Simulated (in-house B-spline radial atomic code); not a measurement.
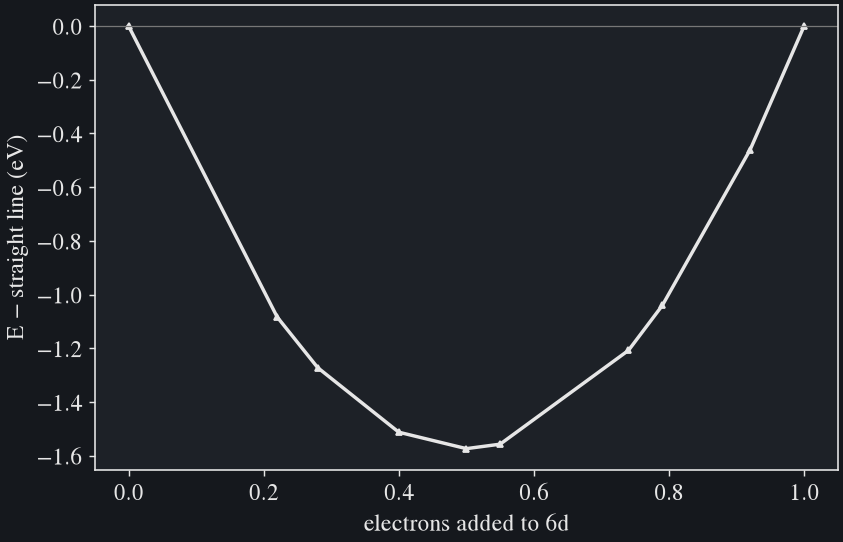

Theory: scalar-relativistic (spin-free one-electron X2C) r2SCAN, spin-polarised, spherical fractional occupations, Fermi nucleus, basis-set limit (computed with an in-house B-spline radial code). The occupation of the 6d shell is varied from Hs⁶⁺ ([Rn] 5f14 6d2 (high spin)) to Hs⁵⁺ ([Rn] 5f14 6d3 (high spin)), with spherical fractional occupations. The plot shows the total energy less the straight line between the end points.

**Describe the curve.**

The curve is convex (below the straight line), with the largest deviation among the points computed, −1.57 eV, at 0.5. The end points differ by 64.0 eV, the energy to take the electron out. Convexity is the mark of the delocalisation error, which puts fractional charges too low; for p, d and f shells the spherical spreading of the fraction adds to it.

Timing: 10 timed runs behind this took 0.35 to 0.58 s of wall time each (median 0.41 s), on one thread (processor not recorded).
